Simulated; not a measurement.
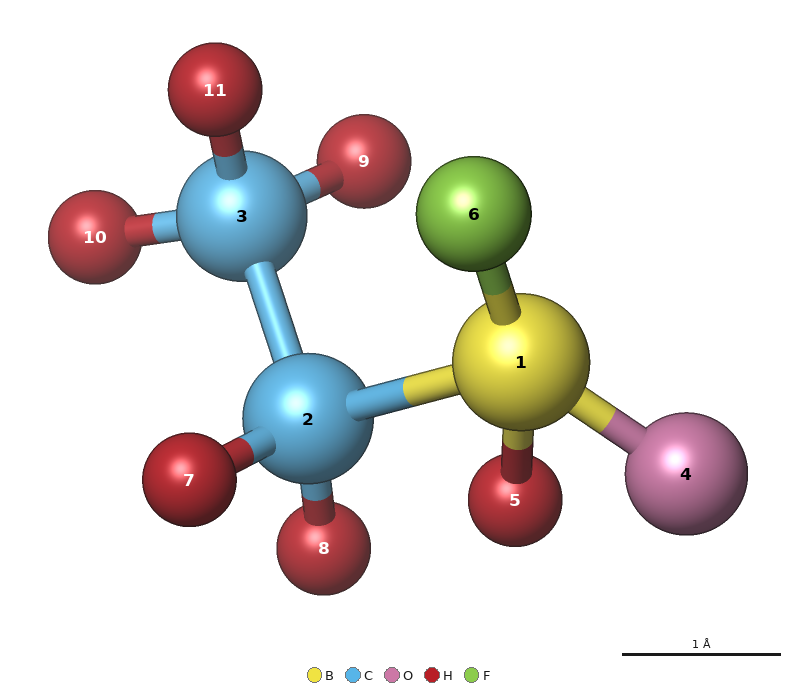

Figure made from data computed with an electronic-structure code.

The view is orthographic, and the bar gives the scale. Geometry: start.

Give an XYZ file in the frame of the picture: x to the right, y up, z towards the viewer, origin at the mean of the atomic positions.

```xyz
11
C2H6BFO
B    1.04  -0.16   1.07
C   -0.31  -0.52  -0.06
C   -0.73   0.76  -0.76
O    2.09  -0.87   0.80
H    1.00  -1.04  -0.02
F    0.74   0.78   1.95
H   -1.07  -0.91   0.65
H   -0.22  -1.34  -0.81
H    0.04   1.11  -1.46
H   -1.66   0.63  -1.33
H   -0.90   1.56  -0.03
```

Time and hardware: the PBE0-D4/def2-SVP run behind this (11 atoms in its input) took 44 s of wall time on 4 threads of Arm Neoverse V2. The host was shared with other jobs. The program was a development build.
